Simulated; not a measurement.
B2SiH5: several calculations on one system

**1. Relaxation**

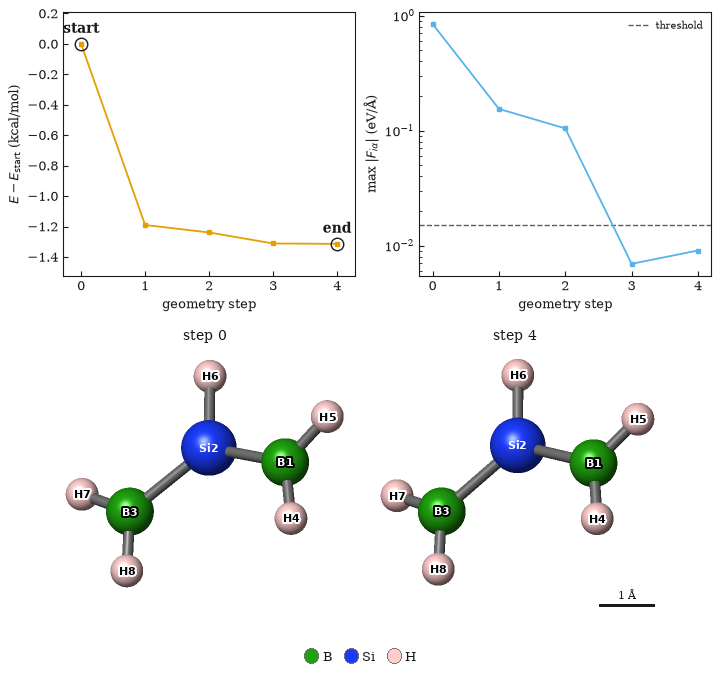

First and last geometry of a relaxation of B$_{2}$SiH$_{5}$ (multiplicity 2), with the history of the run. A ball-and-stick model, seen at a tilt.

The run was meant to prepare an end point of a later path (torsion) calculation, from a guessed geometry; whether the relaxed structure still is that end point isn't judged here.

Method: UKS CAM-B3LYP/STO-3G. Settings: collinear spin; force threshold 0.015 eV/Å; at most 40 steps.

Question: What do the curves and the structures tell?

Answer: It converged. After 4 geometry steps the energy has fallen by 1.31 kcal/mol. The largest force component goes from 0.85 to 0.0091 eV/Å. The largest move after the best rigid fit is that of H7, 0.10 Å. Largest moves by element: H 0.10 Å, Si 0.05 Å, B 0.04 Å. Some distances before and after: Si2–H6 1.490 → 1.443 Å, B1–Si2 1.918 → 1.902 Å, B1–H4 1.176 → 1.168 Å. Among the angles between lasting bonds that change: B1–Si2–B3 129.3° → 125.9°, Si2–B1–H5 123.3° → 121.3°. Cost: 9.9 s on 1 thread of Arm Neoverse V1, on a shared host, peak memory 0.11 GiB.

Limits of the set-up: STO-3G is a minimal basis, so the numbers are rough.

**2. Relaxation**

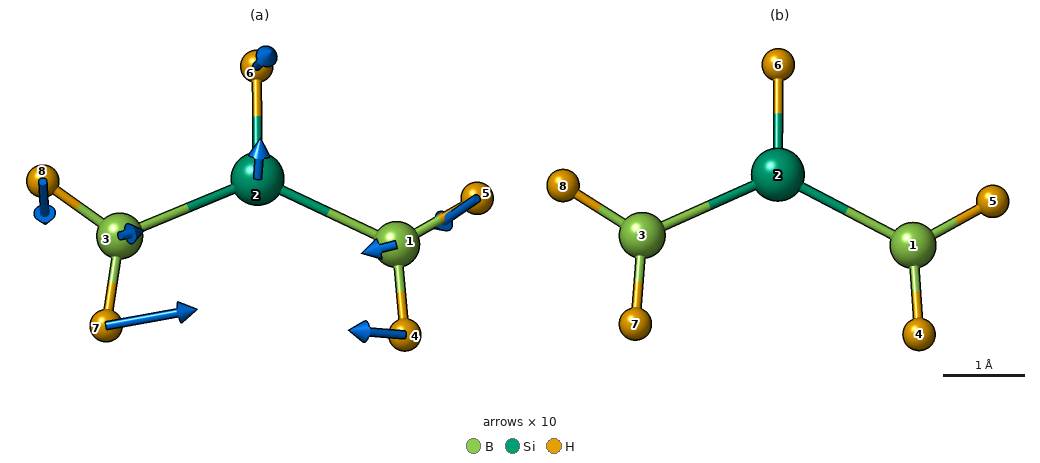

The structure of B$_{2}$SiH$_{5}$ (multiplicity 2) before (left) and after (right) a relaxation, at one scale. The blue arrows give the displacements, magnified 10 times.

A ball-and-stick model, seen at a tilt.

The run was meant to prepare an end point of a later path (torsion) calculation, from a guessed geometry; whether the relaxed structure still is that end point isn't judged here.

Computed with an electronic-structure code, UKS CAM-B3LYP/STO-3G. (collinear spin; force threshold 0.015 eV/Å; at most 40 steps)

Question: What changed between the two?

Answer: The energy falls by 5.26 kJ/mol in 4 accepted moves (5 points after the start). The largest force component goes from 0.78 to 0.011 eV/Å. The line search rejected the trial step at point 4 of the run, counted from 0. H7 moves most after the best rigid fit: 0.12 Å. Largest moves by element: H 0.12 Å, Si 0.05 Å, B 0.05 Å. Some distances before and after: Si2–H6 1.490 → 1.442 Å, B1–Si2 1.918 → 1.902 Å, B1–H4 1.176 → 1.168 Å. Among the angles between lasting bonds that change: B1–Si2–B3 129.3° → 126.0°, Si2–B1–H5 123.3° → 121.3°. Cost: 12 s on 1 thread of Arm Neoverse V1, on a shared host, peak memory 0.11 GiB.

Limits of the set-up: STO-3G is a minimal basis, so the numbers are rough.

**3. Path**

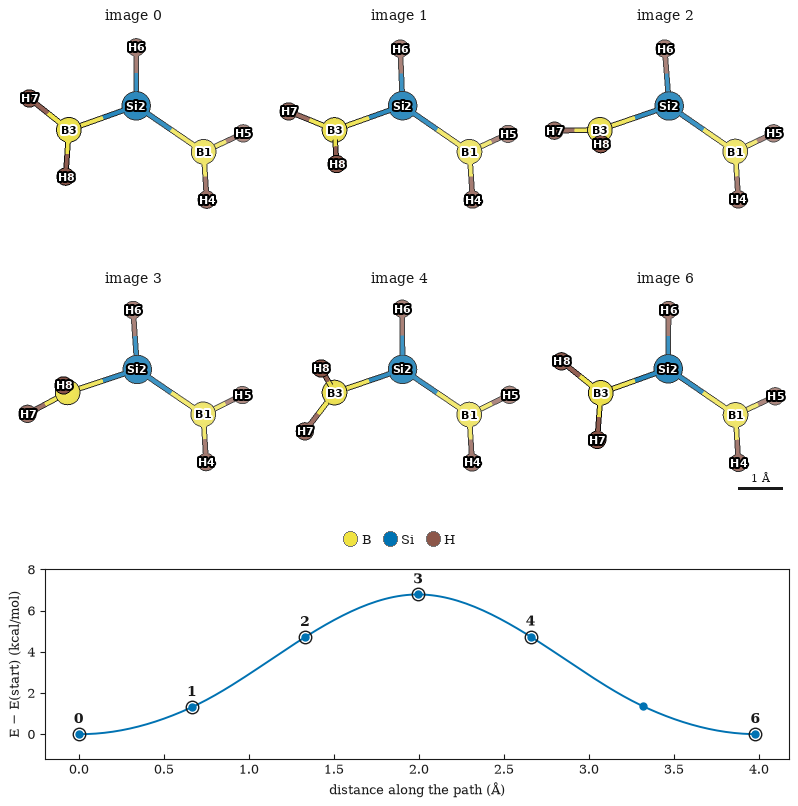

A search for the minimum-energy path of B$_{2}$SiH$_{5}$ (multiplicity 2) by the nudged elastic band. Images are numbered from 0 (start) to 6 (end). Style: ball-and-stick. Shown at a tilt.

These are results of UKS CAM-B3LYP/STO-3G, not measurements. Set-up: 5 movable images; climbing image; force threshold 0.03 eV/Å; iteration limit 60; starting path by image-dependent pair potential.

> What happens along the path, and what is the barrier?

The motion is a rotation about the Si2–B3 bond by about 180°. No bond forms or breaks between the ends. Bond angles that change up to the highest image, for instance: B3–Si2–H6 117.0° → 111.3°, B1–Si2–H6 117.0° → 121.5°. The barrier is about 6.8 kcal/mol in both directions, with image 3 at the top; the ends have the same energy. The band converged in 7 iterations. The largest component of the band force went from 1.8 to 0.026 eV/Å. The climbing image converged on the top of the path. Its vibrational analysis gives one imaginary mode (345i cm⁻¹), as a transition state must have.

Limits of the set-up: STO-3G is a minimal basis, so the numbers are rough.

The run took 64 s on 1 thread of Arm Neoverse V1, on a shared host, peak memory 0.1 GiB.
